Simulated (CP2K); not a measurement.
# C3H5F (allyl fluoride) at SVWN5/def2-SVP

Aim: the vertical ionisation energy of C3H5F (allyl fluoride) at SVWN5/def2-SVP, from 2 runs. 

The calculation is run with CP2K 2026.2.

2 further runs of the same task are left out: 1 that didn't finish, 1 set aside as unsound or not needed.

### Step 1. The system as given

C3H5F: 9 atoms, total charge 0, spin state singlet. As SMILES, `C=CCF`. The coordinates come from a PBE0-D4/def2-TZVP relaxation. This is one conformer, not always the lowest.

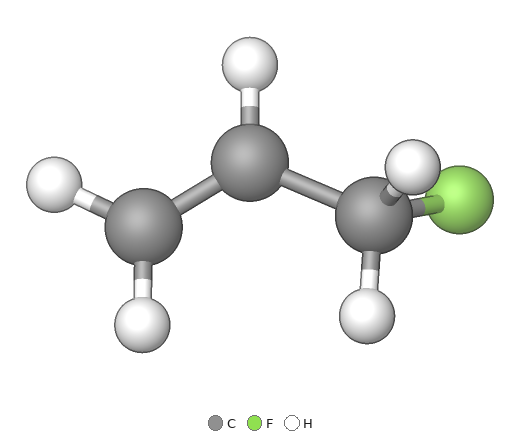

The structure, seen from a chosen angle (carbon grey, fluorine green, hydrogen white).

### Step 2. A single-point energy at SVWN5/def2-SVP

Input file job.inp:

```
&FORCE_EVAL
    METHOD QS
    &DFT
        BASIS_SET_FILE_NAME ./def2_svp.basis
        POTENTIAL_FILE_NAME POTENTIAL
        &QS
            METHOD GAPW
            EPS_DEFAULT 1.0E-10
        &END
        &MGRID
            CUTOFF 280
            REL_CUTOFF 50
            NGRIDS 4
        &END
        &POISSON
            PERIODIC NONE
            POISSON_SOLVER MULTIPOLE
        &END
        &SCF
            SCF_GUESS ATOMIC
            EPS_SCF 1.0E-06
            MAX_SCF 30
            &OT
                MINIMIZER CG
                PRECONDITIONER FULL_ALL
            &END
            &OUTER_SCF
                EPS_SCF 1.0E-06
                MAX_SCF 10
            &END
        &END
        &XC
            &XC_FUNCTIONAL
                &LDA_X
                &END
                &LDA_C_VWN
                &END
            &END
        &END
        &PRINT
            &MOMENTS
                PERIODIC F
                REFERENCE COM
                MAX_MOMENT 1
            &END
            &MO_CUBES
                NLUMO 3
                NHOMO -1
                WRITE_CUBE F
            &END
            &LOWDIN ON
            &END
            &HIRSHFELD OFF
            &END
        &END
    &END
    &SUBSYS
        &CELL
            ABC 9.8 11 9.8
            PERIODIC NONE
        &END
        &COORD
            C     -0.578000     1.122500    -0.608000
            C      0.352500     0.215400    -0.353400
            C      0.200500    -0.852800     0.668500
            F      0.430500    -2.098200     0.102300
            H     -0.422500     1.909200    -1.336700
            H     -1.531700     1.114000    -0.089100
            H      1.299800     0.230700    -0.886500
            H      0.929800    -0.730800     1.477200
            H     -0.806800    -0.852300     1.094700
        &END
        &TOPOLOGY
            &CENTER_COORDINATES
            &END
        &END
        &KIND C
            BASIS_SET def2-SVP
            POTENTIAL ALL
            LEBEDEV_GRID 194
            RADIAL_GRID 100
        &END
        &KIND F
            BASIS_SET def2-SVP
            POTENTIAL ALL
            LEBEDEV_GRID 194
            RADIAL_GRID 100
        &END
        &KIND H
            BASIS_SET def2-SVP
            POTENTIAL ALL
            LEBEDEV_GRID 194
            RADIAL_GRID 100
        &END
    &END
&END
&GLOBAL
    PROJECT_NAME job
    RUN_TYPE ENERGY
    PRINT_LEVEL MEDIUM
&END
```

Launch:

```sh
OMP_NUM_THREADS=1 cp2k.psmp -i job.inp > job.out 2>&1
```

What it wrote:

```text
CP2K| version string:                                       CP2K version 2026.2
[...]
 GLOBAL| Method name                                                        CP2K
[...]
 GLOBAL| Run type                                                         ENERGY
[...]
 DFT| Spin restricted Kohn-Sham (RKS) calculation                            RKS
 DFT| Multiplicity                                                             1
[...]
 DFT| Charge                                                                   0
[...]
 FUNCTIONAL| LDA_X:
[...]
 FUNCTIONAL| LDA_C_VWN:
[...]
 QS| Method:                                                                GAPW
[...]
 QS| Density cutoff [a.u.]:                                                140.0
[...]
 QS| Relative density cutoff [a.u.]:                                        25.0
[...]
                             - Atoms:                                          9
[...]
                             - Spherical basis functions:                     81
[...]
 Number of electrons:                                                         32
[...]
     1 OT CG       0.15E+00    0.5     0.25395826      -206.5975789133 -2.07E+02
[...]
     3 OT CG       0.90E-01    0.5     0.00000056      -215.2252623907 -3.19E-10
  *** SCF run converged in     3 steps ***
[...]
  Overlap energy of the core charge distribution:               0.00001032630111
  Self energy of the core charge distribution:               -198.95399933629875
  Core Hamiltonian energy:                                    -24.08936717239649
  Hartree energy:                                              58.16101832464230
  Exchange-correlation energy:                                -10.99539633858718
[...]
                     Mulliken Population Analysis
 #  Atom  Element  Kind  Atomic population                           Net charge
       1     C        1          6.101955                             -0.101955
       2     C        1          6.126883                             -0.126883
       3     C        1          5.811767                              0.188233
       4     F        2          9.241541                             -0.241541
       5     H        3          0.933769                              0.066231
       6     H        3          0.942568                              0.057432
       7     H        3          0.945493                              0.054507
       8     H        3          0.939297                              0.060703
       9     H        3          0.956727                              0.043273
 # Total charge                             32.000000                  0.000000
[...]
  Dipole moment [Debye]
    X= -0.1993486E+00 Y=  0.1557972E+01 Z=  0.5873127E+00  Total=      1.6768880
[...]
 WARNING : did not converge in ot_eigensolver
 number of iterations          299  exceeded maximum
 current gradient / target gradient   1.9544916322244141E-004  /    1.0000000000000001E-005
[...]
 HOMO - LUMO gap [eV] :    5.587581
 ENERGY| Total FORCE_EVAL ( QS ) energy [hartree]           -215.225262390718342
[...]
```

Wall time 32 s (1 thread of Arm Neoverse V1, shared host); peak memory 0.55 GiB.

### Step 3. The doublet cation, same level

Input file mol.inp:

```
&GLOBAL
  PROJECT_NAME mol
  RUN_TYPE ENERGY
  PRINT_LEVEL MEDIUM
&END GLOBAL

&FORCE_EVAL
  METHOD QUICKSTEP
  &DFT
    BASIS_SET_FILE_NAME ./def2_svp.basis
    POTENTIAL_FILE_NAME POTENTIAL
    CHARGE 1
    MULTIPLICITY 2
    UKS T
    &QS
      METHOD GAPW
      EPS_DEFAULT 1.0E-10
    &END QS
    &MGRID
      CUTOFF 280
      REL_CUTOFF 50
      NGRIDS 4
    &END MGRID
    &POISSON
      PERIODIC NONE
      POISSON_SOLVER MULTIPOLE
    &END POISSON
    &SCF
      SCF_GUESS ATOMIC
      EPS_SCF 1.0E-06
      MAX_SCF 30
      &OT
        MINIMIZER DIIS
        PRECONDITIONER FULL_ALL
      &END OT
      &OUTER_SCF
        EPS_SCF 1.0E-06
        MAX_SCF 8
      &END OUTER_SCF
    &END SCF
    &XC
      &XC_FUNCTIONAL
        &LDA_X
        &END LDA_X
        &LDA_C_VWN
        &END LDA_C_VWN
      &END XC_FUNCTIONAL
    &END XC
    &PRINT
      &MOMENTS
        PERIODIC F
        REFERENCE COM
        MAX_MOMENT 1
      &END MOMENTS
      &MO_CUBES
        NLUMO 1
        NHOMO -1
        WRITE_CUBE F
      &END MO_CUBES
      &LOWDIN ON
      &END LOWDIN
      &HIRSHFELD OFF
      &END HIRSHFELD
    &END PRINT
  &END DFT
  &SUBSYS
    &CELL
      ABC 9.8 11 9.8
      PERIODIC NONE
    &END CELL
    &COORD
      C     -0.578000     1.122500    -0.608000
      C      0.352500     0.215400    -0.353400
      C      0.200500    -0.852800     0.668500
      F      0.430500    -2.098200     0.102300
      H     -0.422500     1.909200    -1.336700
      H     -1.531700     1.114000    -0.089100
      H      1.299800     0.230700    -0.886500
      H      0.929800    -0.730800     1.477200
      H     -0.806800    -0.852300     1.094700
    &END COORD
    &TOPOLOGY
      &CENTER_COORDINATES
      &END CENTER_COORDINATES
    &END TOPOLOGY
    &KIND C
      BASIS_SET def2-SVP
      POTENTIAL ALL
      LEBEDEV_GRID 194
      RADIAL_GRID 100
    &END KIND
    &KIND F
      BASIS_SET def2-SVP
      POTENTIAL ALL
      LEBEDEV_GRID 194
      RADIAL_GRID 100
    &END KIND
    &KIND H
      BASIS_SET def2-SVP
      POTENTIAL ALL
      LEBEDEV_GRID 194
      RADIAL_GRID 100
    &END KIND
  &END SUBSYS
&END FORCE_EVAL
```

Launch:

```sh
OMP_NUM_THREADS=1 cp2k.psmp -i mol.inp -o mol.out
```

What it wrote, shortened:

```text
CP2K| version string:                                       CP2K version 2026.2
[...]
 GLOBAL| Method name                                                        CP2K
[...]
 GLOBAL| Run type                                                         ENERGY
[...]
 DFT| Spin unrestricted (spin-polarized) Kohn-Sham calculation               UKS
 DFT| Multiplicity                                                             2
[...]
 DFT| Charge                                                                   1
[...]
 FUNCTIONAL| LDA_X:
[...]
 FUNCTIONAL| LDA_C_VWN:
[...]
 QS| Method:                                                                GAPW
[...]
 QS| Density cutoff [a.u.]:                                                140.0
[...]
 QS| Relative density cutoff [a.u.]:                                        25.0
[...]
                             - Atoms:                                          9
[...]
                             - Spherical basis functions:                     81
[...]
 Number of electrons:                                                         16
[...]
     1 OT DIIS     0.15E+00    0.9     0.20030808      -201.0661725746 -2.01E+02
[...]
    14 OT DIIS     0.15E+00    0.9     0.00000056      -214.8426864513 -1.22E-09
  *** SCF run converged in    14 steps ***
[...]
  Overlap energy of the core charge distribution:               0.00001032630111
  Self energy of the core charge distribution:               -198.95399933629875
  Core Hamiltonian energy:                                    -24.45699828685651
  Hartree energy:                                              58.58732315395549
  Exchange-correlation energy:                                -10.65203177330765
[...]
                     Mulliken Population Analysis
 #  Atom  Element  Kind  Atomic population (alpha,beta) Net charge  Spin moment
       1     C        1         3.172140     2.768628     0.059232     0.403512
       2     C        1         3.167967     2.884458    -0.052425     0.283509
       3     C        1         2.931699     2.897850     0.170452     0.033849
       4     F        2         4.629319     4.458975    -0.088294     0.170345
       5     H        3         0.399390     0.414792     0.185818    -0.015402
[...]
  Dipole moment [Debye]
    X= -0.8516702E+00 Y=  0.4256655E+01 Z=  0.4363915E+00  Total=      4.3628998
[...]
 HOMO - LUMO gap [eV] :    0.624849
 ENERGY| Total FORCE_EVAL ( QS ) energy [hartree]           -214.842686451250216
[...]
```

Run time: 45 s. Hardware: 1 thread of Arm Neoverse V1, shared host; peak memory 0.59 GiB.

### Step 4. Summary of results

Level: SVWN5/def2-SVP.

| quantity | value |
| --- | --- |
| singlet C3H5F: total energy | -215.22526 Eh |
| singlet C3H5F: dipole moment | 1.68 D |
| singlet C3H5F: HOMO energy | -6.87 eV |
| singlet C3H5F: LUMO energy | -1.28 eV |
| singlet C3H5F: HOMO–LUMO gap | 5.59 eV |
| doublet cation: total energy | -214.84269 Eh |
| doublet cation: HOMO energy (highest over α and β) | -14.56 eV |
| doublet cation: LUMO energy (lowest over α and β) | -13.94 eV |
| doublet cation: ⟨S²⟩ | 0.751 |
| vertical ionisation energy (to the doublet cation) | 10.410 eV |

The vertical ionisation energy comes to 10.41 eV (1004 kJ/mol). −ε(HOMO) before ionisation, 6.87 eV, is 3.54 eV below this ionisation energy.
